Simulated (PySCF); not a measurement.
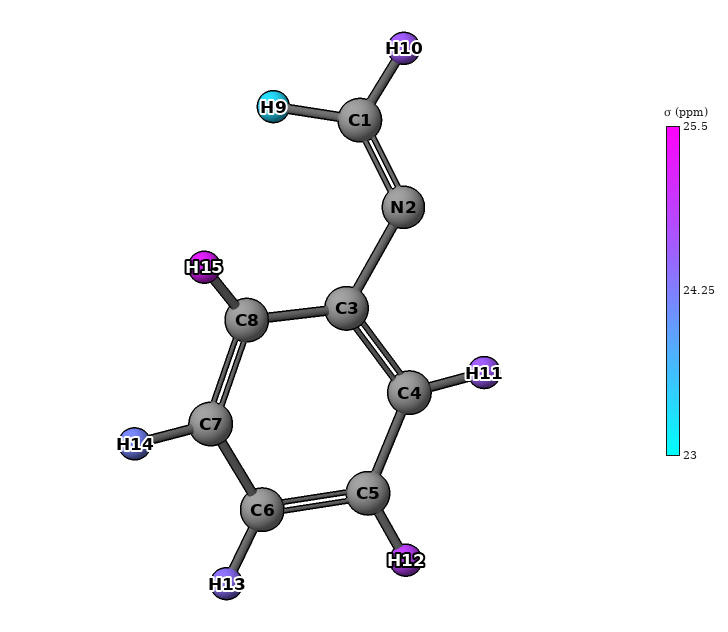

Atoms are coloured by their isotropic NMR shieldings (H only, the others grey). Geometry: a frame of a GFN2-xTB molecular-dynamics simulation, not a minimum. Properties computed with GIAO PBE0/pcSseg-1 NMR shielding, non-relativistic, gas phase (PySCF 2.14.0).

Q: Which H atom is the most shielded (lowest chemical shift)?

A: H15 (25.19 ppm).

Q: Which H atom is the least shielded (highest chemical shift)?

A: H9 (23.37 ppm).

Q: How wide is the range of H shifts?

A: 1.82 ppm.

Give the isotropic NMR shieldings of the H atoms atom by atom.

```tsv
atom	σ (ppm)
H9	23.37
H10	24.60
H11	24.59
H12	24.86
H13	24.40
H14	24.17
H15	25.19
```

Run time: the PBE0/pcSseg-1 NMR shielding run behind this (15 atoms in its input) took 57 s (wall time) on one thread (processor not recorded).
